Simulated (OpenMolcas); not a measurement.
**Run report: BOF, single-point calculation**

- system: BOF
- method: CASPT2/ANO-XS-VDZ, DKH2 (OpenMolcas 26.06)

The geometry comes from this level: PBE0-D4/def2-TZVP.

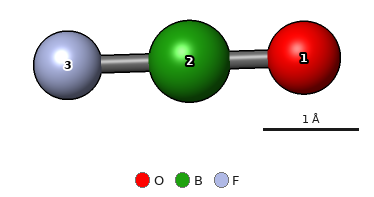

Figure 1. The input geometry (ball-and-stick view, seen at an oblique angle; atoms are numbered from 1 in the order of the input). Bond lengths as drawn: B–F 1.28 Å and B–O 1.21 Å.

### Summary

- outcome: converged
- total energy: −199.427898 hartree
- CASSCF energy: −199.272781 hartree
- basis functions: 27
- hardware: 1 thread of Arm Neoverse V1, 24 GiB of memory available, shared host
- wall time: 3 s
- peak memory: 0.37 GiB

### Input file
```
>>> EXPORT MOLCAS_PRINT=2

&GATEWAY
  Coord
  3
  angstrom
  O        0.983100      -0.565100       0.479900
  B        0.020300      -0.011600       0.009900
  F       -1.003400       0.576800      -0.489800
  Basis=ANO-XS-VDZ
  Group=NoSym

&SEWARD
  Relativistic=R02E00

&RASSCF
  FileOrb=$CurrDir/step2.RasOrb
  Spin=1
  Nactel=8 0 0
  Inactive=7
  Ras2=8
  OrbListing=Nothing
  OrbAppear=Compact

&CASPT2
  Imaginary=0.2
```

Run as:
```bash
export MOLCAS_MEM=1860
pymolcas step3.input > step3.log
```

### Log
```
--- Start Module: gateway ---

                                              &GATEWAY

                       available to each process: 1.9 GB of memory, 1 thread

++    Symmetry information:
      ---------------------

                    Character Table for C1

                             E
                    a        1  x, y, xy, Rz, z, xz, Ry, yz, Rx, I
--

++    Basis set information:
      ----------------------

      Basis set label: O.ANO-XS...3S2P.

      Electronic valence basis set:
      ------------------
      Associated Effective Charge   8.000000 au
      Associated Actual Charge      8.000000 au
      Nuclear Model: Finite nucleus - Gaussian distribution
        Gaussian exponent, Xi/bohr**(-2):  5.86314E+08

      Shell  nPrim  nBasis  Cartesian Spherical Contaminant
         s       8       3        X
         p       4       2        X

      Basis set label: B.ANO-XS...3S2P.

      Electronic valence basis set:
      ------------------
      Associated Effective Charge   5.000000 au
      Associated Actual Charge      5.000000 au
      Nuclear Model: Finite nucleus - Gaussian distribution
        Gaussian exponent, Xi/bohr**(-2):  7.11787E+08

      Shell  nPrim  nBasis  Cartesian Spherical Contaminant
         s       8       3        X
         p       4       2        X

      Basis set label: F.ANO-XS...3S2P.

      Electronic valence basis set:
      ------------------
      Associated Effective Charge   9.000000 au
      Associated Actual Charge      9.000000 au
      Nuclear Model: Finite nucleus - Gaussian distribution
        Gaussian exponent, Xi/bohr**(-2):  5.35469E+08

      Shell  nPrim  nBasis  Cartesian Spherical Contaminant
         s       8       3        X
         p       4       2        X
--

++    Molecular structure info:
      -------------------------

                    ************************************************
                    **** Cartesian Coordinates / bohr, angstrom ****
                    ************************************************

     Center  Label                x              y              z                     x              y              z
        1      O1               1.857790      -1.067884       0.906880              0.983100      -0.565100       0.479900
        2      B2               0.038361      -0.021921       0.018708              0.020300      -0.011600       0.009900
        3      F3              -1.896151       1.089994      -0.925588             -1.003400       0.576800      -0.489800

                    ***************************************
                    *    InterNuclear Distances / bohr    *
                    ***************************************

               1 O1            2 B2            3 F3
    1 O1       0.000000
    2 B2       2.278861        0.000000
    3 F3       4.701749        2.422889        0.000000

                    *******************************************
                    *    InterNuclear Distances / angstrom    *
                    *******************************************

               1 O1            2 B2            3 F3
    1 O1       0.000000
    2 B2       1.205921        0.000000
    3 F3       2.488059        1.282137        0.000000

                    **************************************
                    *    Valence Bond Angles / degree    *
                    **************************************
                          Atom centers                 Phi
                      1 O1       2 B2       3 F3       180.00
--

            Nuclear Potential Energy             51.43895012 au

--- Stop Module: gateway /rc=_RC_ALL_IS_WELL_ ---

--- Start Module: seward ---

                                              &SEWARD

                       available to each process: 1.9 GB of memory, 1 thread

               SEWARD will generate:
                  Multipole Moment integrals up to order  2
                  Kinetic Energy integrals
                  Nuclear Attraction integrals (finite nuclei - Gaussian type)
                  One-Electron Hamiltonian integrals
                  Velocity integrals
                  Relativistic Douglas-Kroll-Hess integrals:
                    - Parametrization         : EXP
                    - DKH order of Hamiltonian: 2
                    - DKH order of Properties : 0
                         - multipole moment operators
                         - electric potential operators
                         - contact operators
                  Orbital angular momentum around ( -0.1280   0.0736  -0.0625 )
                  Velocity quadrupole around ( -0.1280   0.0736  -0.0625 )
                  Two-Electron Repulsion integrals

                   Integrals are discarded if absolute value <: 1.00E-14
                   Integral cutoff threshold is set to       <: 1.00E-16

            Nuclear Potential Energy             51.43895012 au

      Basis set specifications :
      Symmetry species         a
      Basis functions           27

--- Stop Module: seward /rc=_RC_ALL_IS_WELL_ ---

--- Start Module: rasscf ---

                                              &RASSCF

                       available to each process: 1.9 GB of memory, 1 thread

      Header of the ONEINT file:
      --------------------------

      OrdInt status: non-squared

      Cartesian coordinates in angstrom:
      -----------------------------------------------------
      No.  Label        X            Y            Z
      -----------------------------------------------------
       1   O1         0.98310000  -0.56510000   0.47990000
       2   B2         0.02030000  -0.01160000   0.00990000
       3   F3        -1.00340000   0.57680000  -0.48980000
      -----------------------------------------------------
      Nuclear repulsion energy =   51.43895012

++    Wave function specifications:
      -----------------------------

      Number of closed shell electrons          14
      Number of electrons in active shells       8
      Max number of holes in RAS1 space          0
      Max nr of electrons in RAS3 space          0
      Number of inactive orbitals                7
      Number of active orbitals                  8
      Number of secondary orbitals              12
      Spin quantum number                      0.0
      State symmetry                             1
--

++    Orbital specifications:
      -----------------------

      Symmetry species                           1
                                                 a
      Frozen orbitals                            0
      Inactive orbitals                          7
      Active orbitals                            8
      RAS1 orbitals                              0
      RAS2 orbitals                              8
      RAS3 orbitals                              0
      Secondary orbitals                        12
      Deleted orbitals                           0
      Number of basis functions                 27
--

++    CI expansion specifications:
      ----------------------------

      Number of CSFs                          1764
      Number of spin combinations             2485
      Number of determinants                  4900
      Number of root(s) required                 1
      Root chosen for geometry opt.              1
      CI root used                               1

      highest root included in the CI            1
      max. size of the explicit Hamiltonian    200
--

++    Optimization specifications:
      ----------------------------

      RASSCF algorithm: Conventional
      Maximum number of macro iterations       200
      Maximum number of SX iterations          100
      Threshold for RASSCF energy            1.000E-08
      Threshold for max MO rotation          1.000E-01
      Threshold for max BLB element          1.000E-04
      Level shift parameter                  5.000E-01
      Make Quasi-Newton update
--

      The MO-coefficients are taken from the file:
      step2.RasOrb
      Title: RASSCF average (pseudo-natural) orbitals

      Total molecular charge    0.00

      ************************************************************************************************************************
      *                                            Wave function control section                                             *
      ************************************************************************************************************************

                                         RASSCF iterations: Energy and convergence statistics
                                         ----------------------------------------------------

          iter iter root      energy       change     param      element    value   shift minimum  type update hh:mm:ss
 Nr of preliminary CI iterations:   5
        1   1    5    1  -199.27278072    0.00E+00  -1.60E-04    4  14 1  9.99E-05   0.00   0.00    SX    NO    0:00:00
        2   1    5    1  -199.27278074   -1.54E-08*  5.09E-05    4  27 1  1.96E-05   0.00   0.00    SX    NO    0:00:00
        3   1    4    1  -199.27278074   -1.26E-09   3.25E-05    8  19 1  5.12E-06   0.00   0.00    SX    NO    0:00:00
        4   5    5    1  -199.27278146   -7.24E-07* -1.34E-04    4  14 1 -7.71E-05   0.00   0.00    SX    NO    0:00:00
        5   2    5    1  -199.27278147   -9.67E-09   8.83E-05    5  26 1  2.42E-05   0.00   1.36    QN   YES    0:00:00
      Convergence after  5 iterations
        6   1    5    1  -199.27278148   -1.34E-09   8.83E-05    4  14 1  9.48E-06   0.00   1.36    QN   YES    0:00:00

      ************************************************************************************************************************
                                                      Wave function printout:
                       occupation of active orbitals, and spin coupling of open shells (u,d: Spin up or down)
      ************************************************************************************************************************

      Note: transformation to natural orbitals
      has been made, which may change the order of the CSFs.

      printout of CI-coefficients larger than  0.05 for root  1
      energy=    -199.272781
      conf/sym  11111111     Coeff  Weight
             1  22220000   0.96982 0.94056
            18  22202000  -0.09404 0.00884
            29  22udud00   0.08310 0.00691
            41  2u2du0d0  -0.06689 0.00447
            60  22020200  -0.09404 0.00884
            72  2ud20ud0   0.06689 0.00447
            93  20220020  -0.05021 0.00252
           116  022200ud  -0.05395 0.00291
           117  02220002  -0.05201 0.00270
           118  22uudd00   0.07838 0.00614

      Natural orbitals and occupation numbers for root  1
      sym 1:   1.985463   1.975821   1.957807   1.957807   0.042064   0.042064   0.027612   0.011362

      ************************************************************************************************************************
      *                                                    Final results                                                     *
      ************************************************************************************************************************

++    Final optimization conditions:
      ------------------------------

      Average CI energy                            -199.27278148
      RASSCF energy for state  1                   -199.27278148
      Super-CI energy                                -0.00000000
      RASSCF energy change                            0.00000000
      Max change in MO coefficients              -2.311E-04
      Max non-diagonal density matrix element     8.826E-05
      Maximum BLB matrix element                  9.481E-06
      (orbital pair   4,  14 in symmetry   1)
      Norm of electronic gradient            2.257E-05
--

      Final state energy(ies):
      ------------------------

::    RASSCF root number  1 Total energy:   -199.27278148
      Von Neumann Entropy (Root   1) =  0.45004

      Mulliken population analysis for root number:  1
      -----------------------------------------------

++    Molecular charges:
      ------------------

      Mulliken charges per centre
      ---------------------------

                O1      B2      F3
      Total    8.2242  4.5040  9.2719

      N-E     -0.2242  0.4960 -0.2719

      Total electronic charge=   22.000000

      Total            charge=   -0.000000
--

      Expectation values of various properties for root number:  1
      -----------------------------------------------------------

++    Molecular properties:
      ---------------------

      Charge (e):
                      =   -0.0000
      Dipole Moment (debye):
      Origin of the operator (angstrom)=   -0.0677    0.0390   -0.0331
                   X= -1.0188E+00               Y=  5.8585E-01               Z= -4.9738E-01           Total=  1.2762E+00
      Quadrupole Moment (debye*angstrom):
      Origin of the operator (angstrom)=   -0.0677    0.0390   -0.0331
                  XX= -1.8510E+01              XY=  2.5496E+00              XZ= -2.1651E+00              YY= -1.5541E+01
                  YZ=  1.2445E+00              ZZ= -1.5132E+01
      In traceless form (debye*angstrom)
                  XX= -3.1741E+00              XY=  3.8243E+00              XZ= -3.2476E+00              YY=  1.2806E+00
                  YZ=  1.8668E+00              ZZ=  1.8936E+00
--

      LoProp population analysis for root number:  1
      -----------------------------------------------

++    LoProp analysis:
      ----------------

++    Static properties:
      ------------------

      LoProp Charges per center

                   O1       B2       F3
      Nuclear      8.0000   5.0000   9.0000
      Electronic  -8.3829  -4.3258  -9.2912

      Total       -0.3829   0.6742  -0.2912
--

      Natural Bond Order analysis for root number:  1

++    Natural Bond Order analysis
      ---------------------------
      Based on LoProp computed density
      -------------------------------------------------------------------------------------
      Atom A       Atom B       Bond Order
      -------------------------------------------------------------------------------------
      NBO located      0.998 non-bonded electrons on atom O1
      NBO located      0.907 non-bonded electrons on atom O1
      NBO located      0.988 non-bonded electrons on atom B2
      NBO located      1.000 non-bonded electrons on atom F3
      The remaining    8.048 electrons are to be considered as diffuse
--

--

      Average orbitals are written to the RASORB file
      Natural orbitals for root   1 are written to the RASORB.1 file
      Spin density orbitals for root   1 are written to the SPDORB.1 file

--- Stop Module: rasscf /rc=_RC_ALL_IS_WELL_ ---

--- Start Module: caspt2 ---

                                              &CASPT2

                       available to each process: 1.9 GB of memory, 1 thread

++    Wave function specifications:
      -----------------------------

      Number of closed shell electrons           8
      Number of electrons in active shells       8
      Max number of holes in RAS1 space          0
      Max number of electrons in RAS3 space      0
      Number of inactive orbitals                4
      Number of active orbitals                  8
      Number of secondary orbitals              12
      Spin quantum number                      0.0
      State symmetry                             1
      Number of CSFs                          1764
      Number of CASSCF root(s) available         1
      CASPT2 state passed to geometry opt.       1
      A file JOBMIX will be created
      This is a CASSCF or RASSCF reference function
--

++    Orbital specifications:
      -----------------------

      Symmetry species                           1
                                                 a
      Frozen orbitals                            3
      Inactive orbitals                          4
      Active orbitals                            8
      Secondary orbitals                        12
      Deleted orbitals                           0
      Number of basis functions                 27
--

++    CASPT2 specifications:
      ----------------------

      Type of calculation                        SS-CASPT2
      Fock operator                              state-specific
      IPEA shift                                 0.25
      Real shift                                 0.00
      Imaginary shift                            0.20
      The input orbitals will be transformed to quasi-canonical
--

--------------------------------------------------------------------------------
 Estimated memory requirements:
  POLY3 :                   450746
  RHS:                      394768
  SIGMA :                   274576
  PRPCTL:                        0
 Available workspace:    232477083

++ CASPT2 computation for group   1

********************************************************************************
 Multi-State initialization phase begins for group   1
--------------------------------------------------------------------------------
********************************************************************************
 Compute H0 matrices for state    1
--------------------------------------------------------------------------------
--------------------------------------------------------------------------------
 H0 matrices have been computed.

********************************************************************************
  CASPT2 EQUATION SOLUTION
--------------------------------------------------------------------------------

  Total nr of CASPT2 parameters:
   Before reduction:       26840
   After  reduction:       26488

 Variance of |WF0>:       0.6277379309

 The contributions to the second order correlation energy in atomic units.
-----------------------------------------------------------------------------------------------------------------------------
  IT.      VJTU        VJTI        ATVX        AIVX        VJAI        BVAT        BJAT        BJAI        TOTAL       RNORM
-----------------------------------------------------------------------------------------------------------------------------
   1    -0.007630   -0.003374   -0.005004   -0.050260   -0.009318   -0.009444   -0.011937   -0.054913   -0.151882    0.023281
   2    -0.007963   -0.003601   -0.005177   -0.051333   -0.009586   -0.009659   -0.012132   -0.055248   -0.154698    0.004825
   3    -0.007987   -0.003610   -0.005184   -0.051394   -0.009569   -0.009662   -0.012132   -0.055201   -0.154740    0.001272
   4    -0.007988   -0.003614   -0.005179   -0.051353   -0.009557   -0.009650   -0.012119   -0.055177   -0.154638    0.000232
   5    -0.007988   -0.003614   -0.005178   -0.051351   -0.009556   -0.009650   -0.012120   -0.055178   -0.154635    0.000058
   6    -0.007988   -0.003614   -0.005178   -0.051352   -0.009556   -0.009650   -0.012120   -0.055179   -0.154639    0.000012
   7    -0.007989   -0.003614   -0.005178   -0.051352   -0.009556   -0.009650   -0.012120   -0.055179   -0.154639    0.000003
-----------------------------------------------------------------------------------------------------------------------------

  FINAL CASPT2 RESULT:

      Reference energy:        -199.2727814757
      E2 (Non-variational):      -0.1546386114
      Shift correction:          -0.0004776814
      E2 (Variational):          -0.1551162928
      Total energy:            -199.4278977685
      Residual norm:              0.0000006266
      Reference weight:           0.95938

      Contributions to the CASPT2 correlation energy
      Active & Virtual Only:         -0.0148282514
      One Inactive Excited:          -0.0714612452
      Two Inactive Excited:          -0.0683491147

++ Denominators, etc.
--------------------------------------------------------------------------------------------------------------
 Report on small energy denominators, large coefficients, and large energy contributions.
CASE  SYMM ACTIVE-MIX  NON-ACTIVE INDICES          DENOMINATOR     RHS VALUE       COEFFICIENT     CONTRIBUTION
AIVX     1  Mu1.0009  In1.005 Se1.016               2.46086322      0.06720054     -0.02768485     -0.00186044
AIVX     1  Mu1.0024  In1.007 Se1.024               3.69305899      0.10524089     -0.02725453     -0.00286829
AIVX     1  Mu1.0024  In1.006 Se1.025               3.69305904     -0.10524089      0.02725453     -0.00286829
AIVX     1  Mu1.0009  In1.005 Se1.026               4.10444832      0.15003401     -0.03570389     -0.00535680
BJAIP    1  Se1.025 In1.006 Se1.025 In1.006         4.37809984      0.12908958     -0.02901434     -0.00374545
BJAIP    1  Se1.024 In1.006 Se1.025 In1.007         4.37809979     -0.11395873      0.02559735     -0.00291704
BJAIP    1  Se1.024 In1.007 Se1.024 In1.007         4.37809973      0.12908958     -0.02901435     -0.00374545
BJAIM    1  Se1.024 In1.006 Se1.024 In1.007         4.37809979      0.14497135     -0.03249971     -0.00471153
--

   (Skipping property calculation,
    use PROP keyword to activate)
--

  Total CASPT2 energies:
::    CASPT2 Root  1     Total energy:   -199.42789777

  A NEW JOBIPH FILE NAMED 'JOBMIX' IS PREPARED.
********************************************************************************
--- Stop Module: caspt2 /rc=_RC_ALL_IS_WELL_ ---
--- Module caspt2 spent 1 second ---

.##################.
.# Happy landing! #.
.##################.

    Timing: Wall=2.76 User=2.29 System=0.46
```
